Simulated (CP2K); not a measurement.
# C2H5N (ethanimine) at GFN2-xTB

Aim: the vertical ionisation energy of C2H5N (ethanimine) at GFN2-xTB, from 2 runs. 

Program for the calculation: CP2K 2026.2.

1 further run of the same task is left out (set aside as unsound or not needed).

## (1) The structure to begin with

C2H5N: 8 atoms, total charge 0, spin state singlet. As SMILES, `[H]/N=C\C`. The coordinates come from a PBE0-D4/def2-TZVP relaxation.

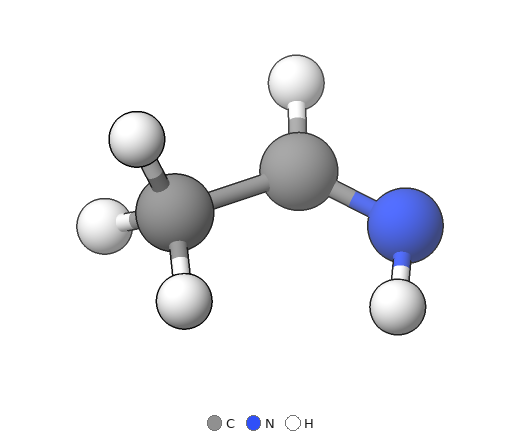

The structure, seen from a chosen angle (carbon grey, nitrogen blue, hydrogen white).

## (2) The energy at GFN2-xTB

qs.inp reads:

```
&GLOBAL
  PROJECT qs
  RUN_TYPE ENERGY
  PRINT_LEVEL MEDIUM
&END GLOBAL

&FORCE_EVAL
  METHOD Quickstep
  &DFT
    ! Quickstep
    &QS
      METHOD XTB
      EPS_DEFAULT 1.0E-10
      &XTB
        GFN_TYPE TBLITE
        &TBLITE
          METHOD GFN2
        &END TBLITE
        CHECK_ATOMIC_CHARGES F
      &END XTB
    &END QS
    ! isolated system
    &POISSON
      PERIODIC NONE
      POISSON_SOLVER ANALYTIC
    &END POISSON
    ! SCF settings
    &SCF
      SCF_GUESS ATOMIC
      EPS_SCF 1.0E-06
      MAX_SCF 150
      ADDED_MOS 2
      &DIAGONALIZATION
        ALGORITHM STANDARD
      &END DIAGONALIZATION
      &MIXING
        METHOD DIRECT_P_MIXING
        ALPHA 0.4
      &END MIXING
    &END SCF
    &PRINT
      &MOMENTS
        PERIODIC F
        REFERENCE COM
        MAX_MOMENT 1
      &END MOMENTS
      &MO ON
        ENERGIES T
        OCCUPATION_NUMBERS T
        NDIGITS 6
        &EACH
          QS_SCF 0
        &END EACH
        ADD_LAST NUMERIC
      &END MO
      &HIRSHFELD OFF
      &END HIRSHFELD
    &END PRINT
  &END DFT
  ! structure
  &SUBSYS
    &CELL
      ABC 14.9 15.3 13.9
      PERIODIC NONE
    &END CELL
    &COORD
      C      6.864000     8.453350     6.972550
      C      7.998300     7.690450     7.572850
      N      8.033000     6.466450     7.882150
      H      7.166800     8.894250     6.017850
      H      5.992900     7.816050     6.808350
      H      6.578500     9.284250     7.624950
      H      8.907100     8.271150     7.765050
      H      7.141000     6.015750     7.664650
    &END COORD
  &END SUBSYS
&END FORCE_EVAL
```

On the command line:

```console
$ OMP_NUM_THREADS=1 cp2k.psmp qs.inp > qs.out
```

What it wrote:

```text
CP2K| version string:                                       CP2K version 2026.2
 CP2K| Input file name                                                    qs.inp

 GLOBAL| Basis set file name                                           BASIS_SET
 GLOBAL| Potential file name                                           POTENTIAL
 GLOBAL| Coordinate file name                                      __STD_INPUT__
 GLOBAL| Method name                                                        CP2K
 GLOBAL| Project name                                                         qs
 GLOBAL| Run type                                                         ENERGY
 GLOBAL| FFT library                                                       FFTW3
 GLOBAL| Diagonalization library                                       ScaLAPACK
 GLOBAL| Global print level                                               MEDIUM
 GLOBAL| Total number of message passing processes                             1
 GLOBAL| Number of threads for this process                                    1
 GLOBAL| CPU model name                                                  UNKNOWN

 CELL| Volume [angstrom^3]:                                          3168.783000
 CELL| Vector a [angstrom]:      14.900     0.000     0.000   |a| =    14.900000
 CELL| Vector b [angstrom]:       0.000    15.300     0.000   |b| =    15.300000
 CELL| Vector c [angstrom]:       0.000     0.000    13.900   |c| =    13.900000
 CELL| Angle (b,c), alpha [degree]:                                    90.000000
 CELL| Angle (a,c), beta  [degree]:                                    90.000000
 CELL| Angle (a,b), gamma [degree]:                                    90.000000
 CELL| Numerically orthorhombic:                                             YES
 CELL| Periodicity                                                          NONE

 GENERATE|  Preliminary Number of Bonds generated:                             0
 GENERATE|  Achieved consistency in connectivity generation.

                  #####   #####        #     #   #     #       #
                 #     # #     #      #    ##### #     #   # #####  ####
                 #     # #           #       #   ###   #       #   #    #
                 #     #  #####     #        #   #  #  #   #   #   ######
                 #   # #       #   #         #   #   # #   #   #   #
                 #    #  #     #  #          #   #  #  # # #   #    #   #
                  #### #  #####  #           #   ###   ##  #   #     ###

                                   GFN2-xTB
                                 Version 0.0
                            Johann V. Pototschnig

 xTB| Parameter file                                             xTB1_parameters
 xTB| Basis expansion STO-NG                                                   6
 xTB| Basis expansion STO-NG for Hydrogen                                      4
 xTB| Repulsive pair potential accuracy                               0.1000E-09
 xTB| Repulsive enhancement factor                                      0.000000
 xTB| Halogen interaction potential                                            T
 xTB| Halogen interaction potential cutoff radius                         20.000
 xTB| Nonbonded interactions                                                   F
 xTB| vdW potential type:                                              DFTD3(BJ)
 xTB| D3 Dispersion: Parameter                                         dftd3.dat
 xTB| Huckel constants ks kp kd                        1.850     2.250     2.000
 xTB| Huckel constants ksp k2sh                                  2.080     2.850
 xTB| Mataga-Nishimoto exponent                                            2.000
 xTB| Repulsion potential exponent                                         1.500
 xTB| Coordination number scaling kcn(s) kcn(p) kc     0.006    -0.003    -0.005
 xTB| Electronegativity scaling                                           -0.007
 xTB| Halogen potential scaling kxr kx2                          1.300     0.440
 xTB| SCC mixer:                                                       AUTO
 xTB| tblite accuracy:                                                 1.000E+00
 xTB| tblite SCC mixer damping:                                            0.400
 xTB| tblite SCC mixer iterations:                                           250
 xTB| tblite SCC mixer memory:                                               250
 xTB| tblite SCC mixer solver:                                         GVD
 xTB| tblite SCC mixer omega0:                                         1.000E-02
 xTB| tblite SCC mixer min weight:                                     1.000E+00
 xTB| tblite SCC mixer max weight:                                     1.000E+05
 xTB| tblite SCC mixer weight factor:                                  1.000E-02

 ATOMIC KIND INFORMATION

  1. Atomic kind: C                                     Number of atoms:       2

     Orbital Basis Set                                                 C _STO-4G

       Number of orbital shell sets:                                           2
       Number of orbital shells:                                               2
       Number of primitive Cartesian functions:                                8
       Number of Cartesian basis functions:                                    4
       Number of spherical basis functions:                                    4
       Norm type:                                                              3

     AE Potential information for                                         Carbon
       Gaussian exponent of the core charge distribution:               3.373250
       Electronic configuration (s p d ...):                       2   2   0   0

  2. Atomic kind: N                                     Number of atoms:       1

     Orbital Basis Set                                                 N _STO-4G

       Number of orbital shell sets:                                           2
       Number of orbital shells:                                               2
       Number of primitive Cartesian functions:                                8
       Number of Cartesian basis functions:                                    4
       Number of spherical basis functions:                                    4
       Norm type:                                                              3

     AE Potential information for                                       Nitrogen
       Gaussian exponent of the core charge distribution:               3.555556
       Electronic configuration (s p d ...):                       2   3   0   0

  3. Atomic kind: H                                     Number of atoms:       5

     Orbital Basis Set                                                 H _STO-3G

       Number of orbital shell sets:                                           1
       Number of orbital shells:                                               1
       Number of primitive Cartesian functions:                                3
       Number of Cartesian basis functions:                                    1
       Number of spherical basis functions:                                    1
       Norm type:                                                              3

     AE Potential information for                                       Hydrogen
       Gaussian exponent of the core charge distribution:              12.500000
       Electronic configuration (s p d ...):                       1   0   0   0

 MOLECULE KIND INFORMATION

 All atoms are their own molecule, skipping detailed information

 TOTAL NUMBERS AND MAXIMUM NUMBERS

  Total number of            - Atomic kinds:                                   3
                             - Atoms:                                          8
                             - Shell sets:                                    11
                             - Shells:                                        11
                             - Primitive Cartesian functions:                 39
                             - Cartesian basis functions:                     17
                             - Spherical basis functions:                     17

  Maximum angular momentum of the orbital basis functions:                     1

 MODULE QUICKSTEP: ATOMIC COORDINATES IN ANGSTROM

   Atom Kind Element         X             Y             Z       Z(eff)     Mass
      1    1 C     6      6.864000      8.453350      6.972550   4.0000  12.0107
      2    1 C     6      7.998300      7.690450      7.572850   4.0000  12.0107
      3    2 N     7      8.033000      6.466450      7.882150   5.0000  14.0067
      4    3 H     1      7.166800      8.894250      6.017850   1.0000   1.0079
      5    3 H     1      5.992900      7.816050      6.808350   1.0000   1.0079
      6    3 H     1      6.578500      9.284250      7.624950   1.0000   1.0079
      7    3 H     1      8.907100      8.271150      7.765050   1.0000   1.0079
      8    3 H     1      7.141000      6.015750      7.664650   1.0000   1.0079

 SCF PARAMETERS         Density guess:                                    ATOMIC
                        --------------------------------------------------------
                        max_scf:                                             150
                        max_scf_history:                                       0
                        max_diis:                                              4
                        --------------------------------------------------------
                        eps_scf:                                        1.00E-06
                        eps_scf_history:                                0.00E+00
                        eps_diis:                                       1.00E-01
                        eps_eigval:                                     1.00E-05
                        --------------------------------------------------------
                        level_shift [a.u.]:                             0.000000
                        added MOs                                         8    0
                        --------------------------------------------------------
                        Mixing method:                           DIRECT_P_MIXING
                        --------------------------------------------------------
                        Smear method:                                FERMI_DIRAC
                        Electronic temperature [K]:                        300.0
                        Electronic temperature [a.u.]:                  9.50E-04
                        Accuracy threshold:                             1.00E-06
                        --------------------------------------------------------
                        No outer SCF

 PW_GRID| Information for grid number                                          1
 PW_GRID| Cutoff [a.u.]                                                      1.0
 PW_GRID| spherical cutoff:                                                   NO
 PW_GRID|   Bounds   1             -7       7                Points:          15
 PW_GRID|   Bounds   2             -7       7                Points:          15
 PW_GRID|   Bounds   3             -6       5                Points:          12
 PW_GRID| Volume element (a.u.^3)   7.920         Volume (a.u.^3)     21384.0079
 PW_GRID| Grid span                                                    FULLSPACE

 POISSON| Solver                                                        ANALYTIC
 POISSON| Periodicity                                                       NONE

 Extrapolation method: initial_guess

 Number of electrons:                                                         18
 Number of occupied orbitals:                                                  9
 Number of molecular orbitals:                                                17

 Number of orbital functions:                                                 17
 Number of independent orbital functions:                                     17

 SCF WAVEFUNCTION OPTIMIZATION

  Step     Update method      Time    Convergence         Total energy    Change
  ------------------------------------------------------------------------------
     1 TBLite/Diag 0.40E+00    0.0     1.02567546        -9.1864930814 -9.19E+00
     2 TBLite/Diag 0.40E+00    0.0     1.17441765        -9.5087324822 -3.22E-01
     3 TBLite/Diag 0.40E+00    0.0     0.39950002        -9.7114283309 -2.03E-01
     4 TBLite/Diag 0.40E+00    0.0     0.02385304        -9.7121908661 -7.63E-04
     5 TBLite/Diag 0.40E+00    0.0     0.00875528        -9.7121430430  4.78E-05
     6 TBLite/Diag 0.40E+00    0.0     0.00736435        -9.7122092928 -6.62E-05
     7 TBLite/Diag 0.40E+00    0.0     0.00328572        -9.7122103553 -1.06E-06
     8 TBLite/Diag 0.40E+00    0.0     0.00156736        -9.7122121010 -1.75E-06
     9 TBLite/Diag 0.40E+00    0.0     0.00013374        -9.7122121094 -8.40E-09
    10 TBLite/Diag 0.40E+00    0.0     0.00003443        -9.7122121100 -5.47E-10
    11 TBLite/Diag 0.40E+00    0.0     0.00001379        -9.7122121100 -6.35E-11
    12 TBLite/Diag 0.40E+00    0.0     0.00000454        -9.7122121100 -1.65E-11
    13 TBLite/Diag 0.40E+00    0.0     0.00000019        -9.7122121100 -3.38E-14

  *** SCF run converged in    13 steps ***

  Core Hamiltonian energy:                                     -9.88004394242481
  Repulsive potential energy:                                   0.14389183006275
  Electrostatic energy:                                         0.02654699018967
  Self-consistent dispersion energy:                           -0.00260735316978
  Non-self consistent dispersion energy:                        0.00000036530030
  Correction for halogen bonding:                               0.00000000000000
  Electronic entropic energy:                                  -0.00000000000000
  Fermi energy:                                                -0.27095726777640

  Total energy:                                                -9.71221211004186
  Total energy (extrapolated to T->0):                         -9.71221211004186

 MULLIKEN POPULATION ANALYSIS

  # Atom   Element   Kind        Atomic population                    Net charge
       1     C          1                 4.117579                     -0.117579
       2     C          1                 3.907802                      0.092198
       3     N          2                 5.311167                     -0.311167
       4     H          3                 0.945406                      0.054594
       5     H          3                 0.955763                      0.044237
       6     H          3                 0.945420                      0.054580
       7     H          3                 0.960191                      0.039809
       8     H          3                 0.856672                      0.143328
 # Total charge                          18.000000                     -0.000000

 TB_DIPOLE| Dipole type                                             non-periodic
 TB_DIPOLE| Ref. Point [Bohr]      14.35216064      14.26354290      14.09662428
 TB_DIPOLE| Moment [a.u.]          -0.33207090       0.43939589      -0.22812922
 TB_DIPOLE| Moment [Debye]         -0.84403995       1.11683284      -0.57984659
 TB_DIPOLE| Derivative [a.u.]       0.00000000       0.00000000       0.00000000

 MO| EIGENVALUES AND OCCUPATION NUMBERS
 MO|
 MO|  Index      Eigenvalue [a.u.]        Eigenvalue [eV]             Occupation
 MO|      1              -0.643690             -17.515695               2.000000
 MO|      2              -0.610596             -16.615168               2.000000
 MO|      3              -0.564171             -15.351862               2.000000
 MO|      4              -0.515152             -14.017992               2.000000
 MO|      5              -0.506838             -13.791772               2.000000
 MO|      6              -0.497584             -13.539951               2.000000
 MO|      7              -0.459363             -12.499900               2.000000
 MO|      8              -0.447365             -12.173417               2.000000
 MO|      9              -0.380655             -10.358141               2.000000
 MO|     10              -0.238031              -6.477159               0.000000
 MO|     11               0.094541               2.572602               0.000000
 MO|     12               0.123774               3.368072               0.000000
 MO|     13               0.152849               4.159246               0.000000
 MO|     14               0.193995               5.278870               0.000000
 MO|     15               0.194363               5.288889               0.000000
 MO|     16               0.296156               8.058806               0.000000
 MO|     17               0.548366              14.921795               0.000000
 MO| Sum:                                                              18.000000
 MO| E(Fermi):           -0.270957 a.u.         -7.373122 eV
 MO| Band gap:            0.142623 a.u.          3.880982 eV

 ENERGY| Total FORCE_EVAL ( QS ) energy [hartree]             -9.712212110041865

 MEMORY| Estimated peak process memory [MiB]                                 139

 -------------------------------------------------------------------------------
 ----                             MULTIGRID INFO                            ----
 -------------------------------------------------------------------------------
 total grid count     :           380              cutoff [a.u.]            1.00

 -------------------------------------------------------------------------------
 -                                                                             -
 -                                T I M I N G                                  -
 -                                                                             -
 -------------------------------------------------------------------------------
 SUBROUTINE                       CALLS  ASD         SELF TIME        TOTAL TIME
                                MAXIMUM       AVERAGE  MAXIMUM  AVERAGE  MAXIMUM
 CP2K                                 1  1.0    0.003    0.003    0.033    0.033
 qs_energies                          1  2.0    0.000    0.000    0.026    0.026
 scf_env_do_scf                       1  3.0    0.000    0.000    0.023    0.023
 scf_env_do_scf_inner_loop           13  4.0    0.003    0.003    0.023    0.023
 qs_scf_new_mos                      13  5.0    0.000    0.000    0.015    0.015
 calculate_dm_sparse                 14  6.0    0.000    0.000    0.009    0.009
 cp_dbcsr_plus_fm_fm_t               14  7.0    0.000    0.000    0.009    0.009
 dbcsr_multiply_generic              14  8.0    0.000    0.000    0.007    0.007
 make_m2s                            28  9.0    0.000    0.000    0.003    0.003
 qs_ks_update_qs_env                 13  5.0    0.000    0.000    0.003    0.003
 copy_dbcsr_to_fm                    27  6.4    0.000    0.000    0.003    0.003
 qs_init_subsys                       1  2.0    0.001    0.001    0.003    0.003
 rebuild_ks_matrix                   13  6.0    0.000    0.000    0.003    0.003
 build_tblite_ks_matrix              13  7.0    0.003    0.003    0.003    0.003
 qs_diis_b_step                      12  6.0    0.000    0.000    0.003    0.003
 -------------------------------------------------------------------------------

 -------------------------------------------------------------------------------
```

It took 0.28 s on 1 thread of Arm Neoverse V1, shared host.

[end of part 1 of 2]
